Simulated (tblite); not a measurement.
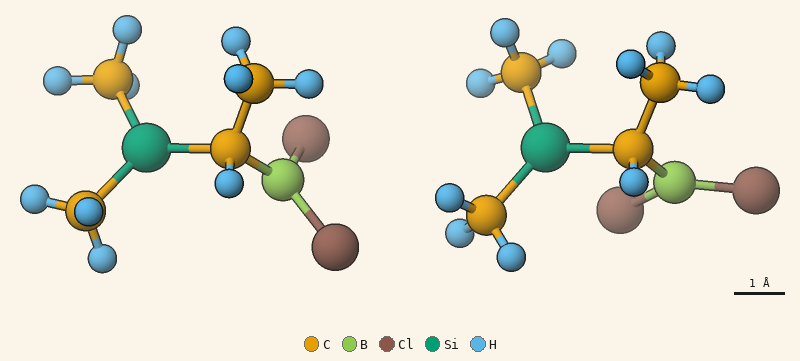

Two geometries of C4H10BCl2Si (charge +1), drawn at one scale. One is the start of a relaxation, the other its converged end. The picture is a ball-and-stick view, seen at a tilt.

Theory: tblite 0.8.0, GFN2-xTB geometry optimisation, gas phase. 

Which one is relaxed?

The right one is the relaxed one. The energy falls by 21.8 kcal/mol in 203 geometry steps. The atom that moves furthest after the best rigid fit is a Cl atom (2.27 Å). By element the largest moves are Cl 2.27 Å, H 1.16 Å, C 0.24 Å, B 0.20 Å, Si 0.06 Å. Near-neighbour distances that change, for instance: Cl–Si 3.735 → 2.618 Å, B–Cl 1.840 → 1.668 Å, C–Si 1.851 → 1.925 Å, B–Cl 1.846 → 1.777 Å. Among the angles between lasting bonds that change: C–B–Cl 122.2° → 109.5°, C–B–Cl 117.9° → 128.7°, B–C–Si 111.6° → 102.2°. Among other motions, groups turn about B–C by about 70°, C–Si by about 55°, C–Si by about 45°.

The GFN2-xTB geometry optimisation behind this (18 atoms in its input) needed 2.1 s on one thread of Arm Neoverse V1, with a peak memory of 0.18 GiB. The host was shared, so the time is rough.
